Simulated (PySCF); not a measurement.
## NMR shielding calculation of C5H8F5Si (charge +1)

- system: C5H8F5Si, charge +1, SMILES C[Si+](C)CC(F)(F)C(F)(F)F
- method: GIAO PBE0/pcSseg-1 NMR shielding, non-relativistic, IEF-PCM chloroform (PySCF 2.14.0)

The geometry comes from this level: PBE0-D3(BJ)/def2-SVP. It belongs to a series of runs on one base structure; here: solvent chloroform. Figures and captions count atoms from 1; the log counts them from 0 in places.

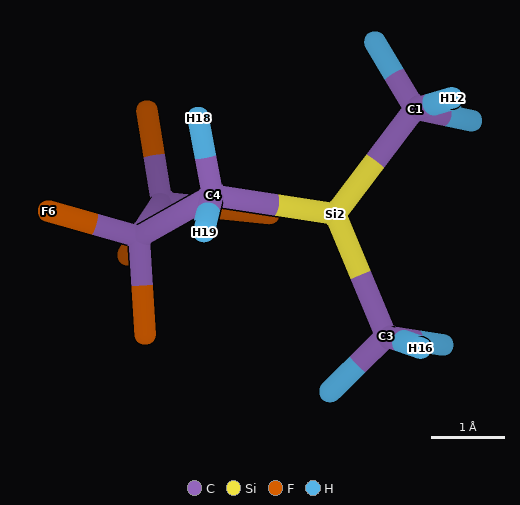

The structure (stick view, seen at a tilt; atoms are numbered from 1 in the order of the input). Bond lengths as drawn: C–C 1.51 to 1.55 Å, C–F 1.28 to 1.49 Å, C–H 1.10 Å and C–Si 1.83 to 1.88 Å.

## Input file
```
{"job": {"kind": "nmr", "xc": "PBE0", "basis": "pcSseg-1", "solvent": "chloroform", "pop": true}, "charge": 1, "multiplicity": 1}
C     -1.752811    -1.652883     0.124033
Si    -0.826836    -0.089132    -0.100897
C     -1.442416     1.188004    -1.258398
C      0.312132     0.457608     1.288727
C      1.667578     0.731329     0.674468
F      2.640417     0.859170     1.571043
F      1.623043     1.836265    -0.091395
C      2.057593    -0.431251    -0.273653
F      2.308242    -1.540471     0.339717
F      0.787711    -0.695473    -1.014196
F      2.919276    -0.156516    -1.180578
H     -2.657132    -1.441994     0.722042
H     -1.165337    -2.415002     0.656690
H     -2.087717    -2.059356    -0.842847
H     -0.682455     1.957642    -1.455793
H     -2.317735     1.682216    -0.801164
H     -1.774080     0.740910    -2.208098
H      0.410024    -0.335535     2.046700
H     -0.029120     1.373525     1.796138
```

The first line tells a small driver script what to run in PySCF; the rest is the geometry in Å.

Hardware: 1 CPU thread, shared host.

Run as:
```bash
OMP_NUM_THREADS=1 python <driver script> task.json out
```

## The program's output
```
coarse grid: 17448 points
cycle   1  E = -982.6524615368  dE =  1.929e+00  |g| = 1.155e+00  |ddm| = 3.847e+00
cycle   2  E = -982.3953828162  dE =  2.571e-01  |g| = 1.764e+00  |ddm| = 1.626e+00
cycle   3  E = -982.8926616215  dE = -4.973e-01  |g| = 1.306e-01  |ddm| = 9.545e-01
cycle   4  E = -982.8953645518  dE = -2.703e-03  |g| = 5.147e-02  |ddm| = 1.213e-01
cycle   5  E = -982.8958843480  dE = -5.198e-04  |g| = 9.337e-03  |ddm| = 3.765e-02
cycle   6  E = -982.8958968771  dE = -1.253e-05  |g| = 3.966e-03  |ddm| = 8.405e-03
cycle   7  E = -982.8958991175  dE = -2.240e-06  |g| = 8.179e-04  |ddm| = 2.650e-03
final grid: 168968 points
cycle   8  E = -982.9909008251  dE = -6.183e-05  |g| = 9.378e-03  |ddm| = 2.655e-02
cycle   9  E = -982.9908907357  dE =  1.009e-05  |g| = 1.244e-02  |ddm| = 1.389e-02
cycle  10  E = -982.9909199563  dE = -2.922e-05  |g| = 1.379e-03  |ddm| = 7.374e-03
cycle  11  E = -982.9909202625  dE = -3.063e-07  |g| = 3.128e-04  |ddm| = 9.359e-04
cycle  12  E = -982.9909202777  dE = -1.512e-08  |g| = 9.457e-05  |ddm| = 2.152e-04
cycle  13  E = -982.9909202787  dE = -1.070e-09  |g| = 3.286e-05  |ddm| = 6.480e-05
cycle  14  E = -982.9909202789  dE = -1.530e-10  |g| = 6.441e-06  |ddm| = 2.192e-05
```

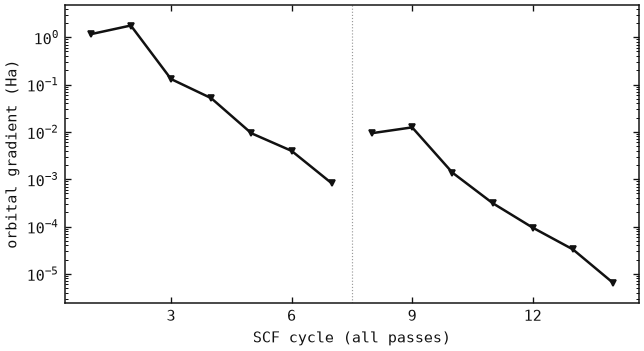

Convergence of the self-consistent field: orbital gradient against the SCF cycle. The dotted line marks the change from a coarse to the final integration grid. The first 7 cycles use a coarse grid, the final grid takes over at cycle 8, and the field converges after 14 cycles in all.

```
converged SCF energy = -982.9909202789

GIAO shielding tensors (ppm)
atom      isotropic    diamagn.    paramagn.     s11        s22        s33       span
  0 C      181.768     257.451     -75.683    168.680    181.656    194.967     26.286
  1 Si     173.645     882.958    -709.314     43.165    204.621    273.149    229.984
  2 C      182.256     257.921     -75.665    168.043    184.979    193.747     25.705
  3 C      159.566     261.537    -101.970    139.675    156.758    182.266     42.591
  4 C       66.224     249.702    -183.478     46.509     72.551     79.613     33.104
  5 F      301.718     467.361    -165.642    199.786    329.910    375.459    175.673
  6 F      298.925     475.347    -176.422    216.039    332.149    348.588    132.549
  7 C       43.476     247.450    -203.975     31.022     39.846     59.560     28.538
  8 F      242.604     470.676    -228.072    146.922    285.552    295.337    148.415
  9 F      225.509     484.935    -259.427    125.808    192.907    357.811    232.004
 10 F      252.558     467.084    -214.527    161.821    286.241    309.611    147.790
 11 H       29.869      27.950       1.919     25.554     26.375     37.677     12.123
 12 H       29.779      30.530      -0.752     24.603     28.308     36.424     11.821
 13 H       29.562      28.784       0.778     25.098     26.849     36.740     11.642
 14 H       29.656      31.135      -1.479     23.941     29.358     35.668     11.727
 15 H       29.957      28.363       1.595     25.830     26.168     37.874     12.044
 16 H       29.618      29.040       0.578     25.185     26.728     36.940     11.755
 17 H       28.538      31.662      -3.124     24.859     26.772     33.984      9.125
 18 H       28.417      30.395      -1.978     25.047     25.878     34.327      9.280
```

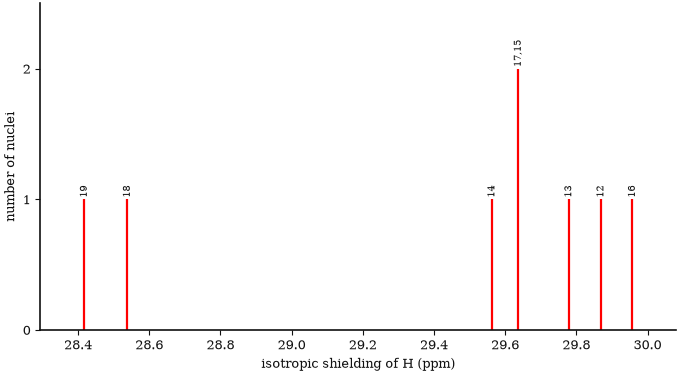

Isotropic shieldings of the hydrogen nuclei in this fixed geometry, labelled by atom number; shielding grows to the right, so chemical shift grows to the left. The least shielded is H19 (28.4 ppm), the most shielded H16 (30.0 ppm).

## Results in brief

| quantity | value |
| --- | --- |
| outcome | converged |
| total energy | −982.990920 hartree |
| HOMO | −11.02 eV |
| LUMO | −2.32 eV |
| isotropic shielding, C | 43.5 to 182.3 ppm |
| isotropic shielding, Si | 173.6 ppm |
| isotropic shielding, F | 225.5 to 301.7 ppm |
| isotropic shielding, H | 28.4 to 30.0 ppm |
| wall time | 2.3 min |
| peak memory | 1.1 GiB |
